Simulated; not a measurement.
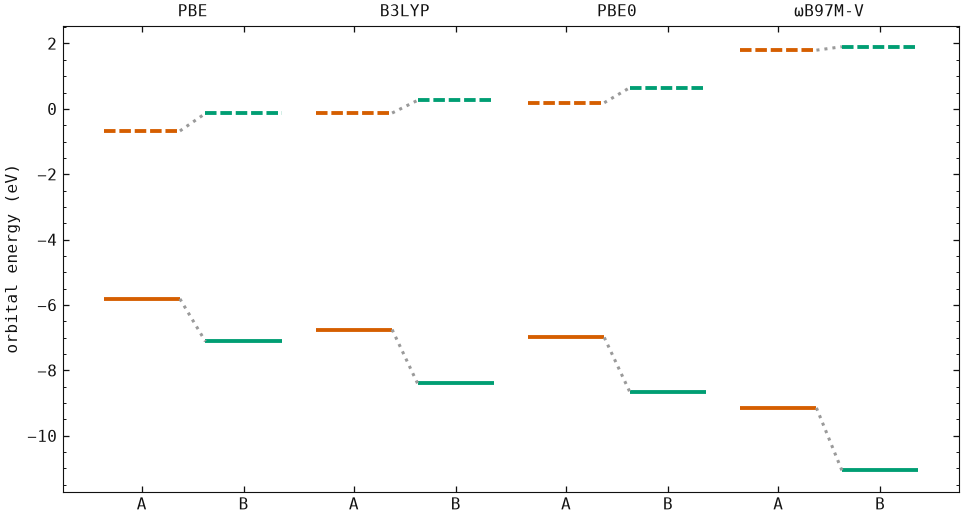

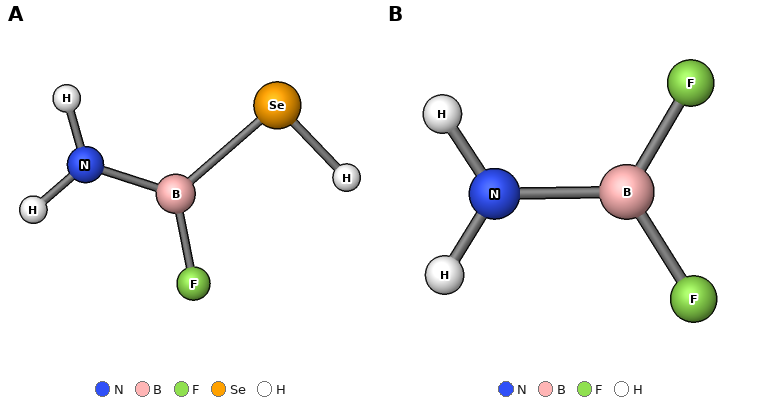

One change: A, BNH₃SeF (SMILES NB(F)[SeH]), becomes B, BNH₂F₂ (SMILES NB(F)F). SeH on B is replaced by F. HOMO (solid) and LUMO (dashed) computed in def2-TZVPP at PBE0-D4/def2-TZVP geometries, both minima by their frequencies, gas phase. Empty levels above zero depend strongly on the basis.

What does the change do to HOMO and LUMO?

PBE: the HOMO falls by 1.30 eV, the LUMO rises by 0.54 eV, and the separation goes from 5.14 to 6.97 eV. B3LYP: the HOMO falls by 1.65 eV, the LUMO rises by 0.39 eV, and the separation goes from 6.62 to 8.66 eV. PBE0: the HOMO falls by 1.66 eV, the LUMO rises by 0.46 eV, and the separation goes from 7.18 to 9.30 eV. ωB97M-V: the HOMO falls by 1.91 eV, the LUMO rises by 0.11 eV, and the separation goes from 10.94 to 12.96 eV.

Do the functionals agree on the effect?

They agree on the direction for both levels; the HOMO shift lies between −1.91 and −1.30 eV and the LUMO shift between 0.11 and 0.54 eV, while the separations themselves differ by up to 6.0 eV between functionals.
